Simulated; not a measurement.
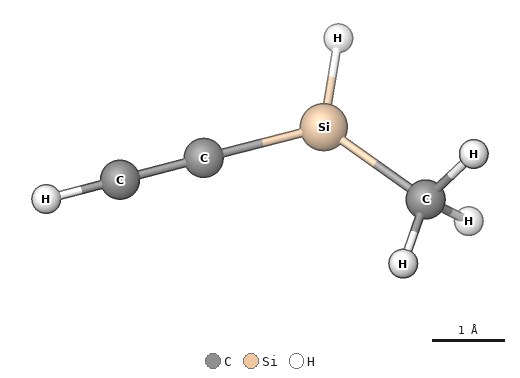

C$_{3}$H$_{5}$Si (charge +1), before the relaxation. A ball-and-stick model, seen at a tilt.



Computed with RKS PBE0-D4/def2-TZVP.

Input
```yaml
crystal:
  periodic: [false, false, false]
  atoms:
    - {symbol: C, position_ang: [0.201469, 1.611783, -2.137540]}
    - {symbol: C, position_ang: [0.365441, 1.004793, -1.074767]}
    - {symbol: Si, position_ang: [0.592493, 0.130074, 0.446976]}
    - {symbol: C, position_ang: [-0.584251, -1.141473, 1.034817]}
    - {symbol: H, position_ang: [0.056772, 2.147491, -3.075409]}
    - {symbol: H, position_ang: [1.803229, 0.482747, 1.241912]}
    - {symbol: H, position_ang: [-1.423458, -1.301003, 0.331158]}
    - {symbol: H, position_ang: [-0.035396, -2.097044, 1.199965]}
    - {symbol: H, position_ang: [-0.976298, -0.837369, 2.032888]}
basis:
  gaussian: {orbitals: def2-TZVP}
total_charge: 1
hamiltonian: {xc: pbe0, dispersion: d4}
relax: {f_tol: 0.005, max_steps: 200}
```

Run as
```bash
dft run in.yaml --threads 2 --pin off --events-out ev --progress --plain --max-ram 4352MiB
```

Question: Predict the outcome.

Answer: H5 moves most after the best rigid fit: 0.051 Å. By element the largest moves are H 0.051 Å, C 0.034 Å, Si 0.014 Å. Near-neighbour distances that change, for instance: C1–C2 1.235 → 1.211 Å, Si3–H6 1.491 → 1.471 Å, C2–Si3 1.770 → 1.751 Å, Si3–C4 1.830 → 1.812 Å. After 4 geometry steps the energy has fallen by 0.060 eV. Largest force component: 1.5 eV/Å at the start, 0.004 eV/Å at the end. The run took roughly 23 core-seconds on a shared host.

Step by step:

```csv
step,"E − E(0), eV","largest force component, eV/Å"
0,0.0000,1.5019
1,-0.0572,0.1533
2,-0.0602,0.0370
3,-0.0603,0.0102
4,-0.0603,0.0040
```

The structure at the end:

```xyz
9

C     0.2013    1.5922   -2.1099
C     0.3538    0.9926   -1.0694
Si    0.5821    0.1300    0.4373
C    -0.5783   -1.1310    1.0265
H     0.0673    2.1239   -3.0314
H     1.7786    0.4823    1.2180
H    -1.4061   -1.2887    0.3352
H    -0.0354   -2.0718    1.1844
H    -0.9632   -0.8295    2.0093
```

After the run, drawn alike:

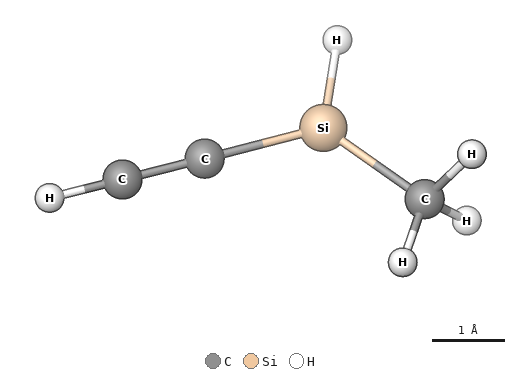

Hardware: 2 threads of Intel Xeon at 2.3 GHz. The machine was shared, and the program was a development build.
